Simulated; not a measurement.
# Honeycomb GeSe 3 layers: how its atoms lie

Honeycomb GeSe 3 layers; a = 3.663 Å in the plane. Cell and atoms were relaxed with PBE with D3(BJ) dispersion.

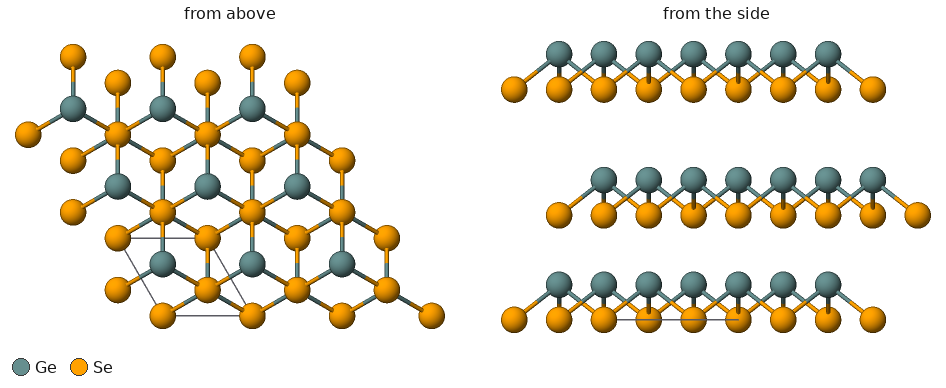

Three layers lie on one another. The gap between them, from the highest nuclei of one to the lowest of the next, measures 2.84 or 3.70 Å, and no bonds cross it. The closest atoms on its two sides are 3.54 Å apart. Around each Ge lie three Se, 2.55–2.56 Å away.

Run time: 2.5 min on 4 threads of Arm Neoverse V1, shared host (cell relaxation, PBE-D3(BJ), GeSe, 6 atoms, k-mesh 12×12×1, cutoff 420 eV).
